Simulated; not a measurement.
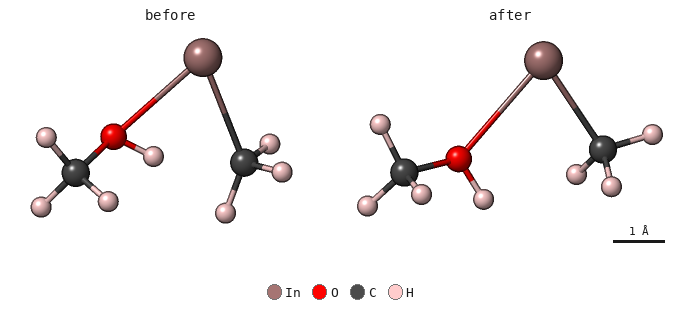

The structure of C₂H₇InO (started from a transition state, displaced along its imaginary mode) before (left) and after (right) a relaxation, at one scale.

A ball-and-stick model, seen at a tilt.

Theory: RKS PBE0-D4/def2-TZVP.

Input file:
```yaml
crystal:
  periodic: [false, false, false]
  atoms:
    - {symbol: In, position_ang: [-1.200707, -1.833866, 0.312632]}
    - {symbol: O, position_ang: [0.039337, -0.270236, -1.029381]}
    - {symbol: C, position_ang: [1.443545, -0.146088, -1.141356]}
    - {symbol: H, position_ang: [-0.285076, 0.153884, -0.302558]}
    - {symbol: C, position_ang: [-1.274527, 0.386061, 1.220191]}
    - {symbol: H, position_ang: [1.911570, -0.007948, -0.164747]}
    - {symbol: H, position_ang: [1.690002, 0.702251, -1.783152]}
    - {symbol: H, position_ang: [1.852333, -1.054661, -1.595048]}
    - {symbol: H, position_ang: [-0.861614, 1.395622, 1.023764]}
    - {symbol: H, position_ang: [-2.359347, 0.529584, 1.224850]}
    - {symbol: H, position_ang: [-0.955516, 0.145297, 2.234804]}
basis:
  gaussian: {orbitals: def2-TZVP}
hamiltonian: {xc: pbe0, dispersion: d4}
relax: {f_tol: 0.005, max_steps: 200}
```

Launched with:
```bash
dft run in.yaml --threads 8 --pin off --events-out ev --progress --plain --max-ram 19148MiB
```

Question: What changed between the two?

Answer: After 17 accepted moves (19 points after the start) the energy has fallen by 11.4 kcal/mol. The largest force component goes from 4.6 to 0.0039 eV/Å. The line search rejected the trial steps at points 3, 13 of the run, counted from 0. The largest move after the best rigid fit is that of H9, 1.12 Å. Largest moves by element: H 1.12 Å, O 0.53 Å, C 0.52 Å, In 0.31 Å. Among the contacts that change: In1–O2 2.405 → 2.591 Å, In1–C5 2.399 → 2.264 Å, O2–H4 0.902 → 0.962 Å, C5–H9 1.108 → 1.097 Å. Among the angles between lasting bonds that change: In1–O2–H4 70.8° → 106.3°, In1–C5–H9 139.8° → 111.4°, In1–C5–H10 98.8° → 112.2°. Among other motions, groups turn about In1–C5 by about 60°. The run took 33 s on 8 threads of Arm Neoverse V1 (shared host).
